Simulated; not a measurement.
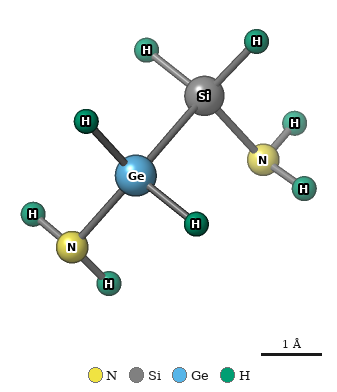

GeSiN$_{2}$H$_{8}$ (coarse preliminary run), before the relaxation. A ball-and-stick model, seen from a free direction.

The start comes from a force field.

Computed with RKS PBE-D4/def2-SVP.

Input file:
```yaml
crystal:
  periodic: [false, false, false]
  atoms:
    - {symbol: N, position_ang: [-1.412700, 1.139200, -0.991700]}
    - {symbol: Si, position_ang: [-0.952600, 0.456400, 0.642200]}
    - {symbol: Ge, position_ang: [1.234500, -0.386900, 0.553700]}
    - {symbol: N, position_ang: [1.360200, -1.655000, -0.745000]}
    - {symbol: H, position_ang: [-2.307300, 1.552200, -0.880000]}
    - {symbol: H, position_ang: [-0.721500, 1.924700, -1.143500]}
    - {symbol: H, position_ang: [-1.012900, 1.493900, 1.649300]}
    - {symbol: H, position_ang: [-1.891100, -0.628000, 0.981000]}
    - {symbol: H, position_ang: [1.582500, -0.970400, 1.911000]}
    - {symbol: H, position_ang: [2.232200, 0.750700, 0.194100]}
    - {symbol: H, position_ang: [1.066800, -1.219400, -1.698400]}
    - {symbol: H, position_ang: [0.639700, -2.402600, -0.533200]}
basis:
  gaussian: {orbitals: def2-SVP}
hamiltonian: {xc: pbe, dispersion: d4}
relax: {f_tol: 0.03, max_steps: 200}
```

Command:
```bash
dft run in.yaml --threads 4 --pin off --events-out ev --progress --plain --max-ram 10444MiB
```

What does the optimiser find from here?

Over 17 accepted moves (18 points after the start) the energy falls by 0.408 eV. The largest force component goes from 2.7 to 0.026 eV/Å. The line search rejected the trial step at point 4 of the run, counted from 0. The forces were under the threshold at step 6 (counted from 0), but the run went on from there. H11 moves most after the best rigid fit: 0.56 Å. Largest moves by element: H 0.56 Å, N 0.31 Å, Si 0.19 Å, Ge 0.07 Å. Among the contacts that change: Si2–H7 1.447 → 1.517 Å, N1–Si2 1.830 → 1.765 Å, Ge3–N4 1.819 → 1.877 Å, N4–H11 1.088 → 1.032 Å. Bond angles that change, for instance: Si2–N1–H6 104.0° → 116.5°, Si2–N1–H5 106.4° → 117.0°, N1–Si2–Ge3 109.6° → 102.1°. Among other motions, groups turn about Ge3–N4 by about 30°.

The structure at the end:

```xyz
12

N    -1.2670    1.0243   -0.9227
Si   -0.9415    0.6024    0.7603
Ge    1.2484   -0.3692    0.6225
N     1.2586   -1.4304   -0.9258
H    -2.2451    1.1936   -1.1794
H    -0.6879    1.7671   -1.3282
H    -1.0773    1.7188    1.7784
H    -1.9564   -0.4509    1.1239
H     1.6381   -1.2786    1.8212
H     2.3495    0.7209    0.4580
H     0.5463   -1.0573   -1.5725
H     0.9520   -2.3859   -0.6962
```

After the run, drawn alike:

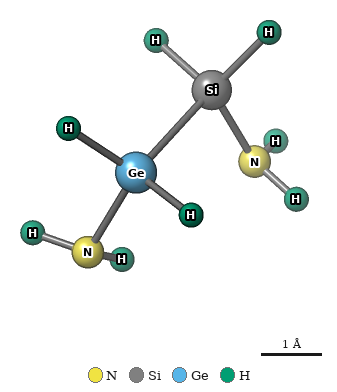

Timing: a run of the calculation behind this (12 atoms in its input) took 21 s of wall time on 4 threads of Arm Neoverse V2. The host was shared, so the time is rough. The program was a development build.
